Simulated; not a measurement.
# Structure: 1T-PtTe₂, 1 layers

1T-PtTe₂, 1 layers; a = 4.020 Å in the plane. The atoms were relaxed with PBE with D3(BJ) dispersion.

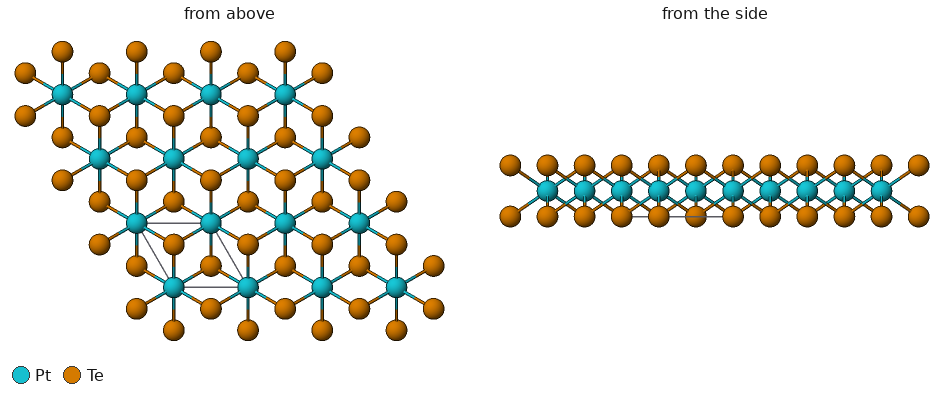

From bottom to top the planes hold Te, Pt, Te, and the layer measures 2.77 Å from the lowest to the highest nuclei. Around each Pt lie six Te, at the corners of a distorted octahedron, 2.70 Å away. Seen from above, the upper and lower neighbours of Pt show at different places, turned by about 60°, which tells the octahedron from a prism.

Run time: 67 s on 2 threads of Arm Neoverse N1, shared host (relaxation of atoms, PBE-D3(BJ), Te2Pt, 3 atoms, k-mesh 12×12×1, cutoff 420 eV).
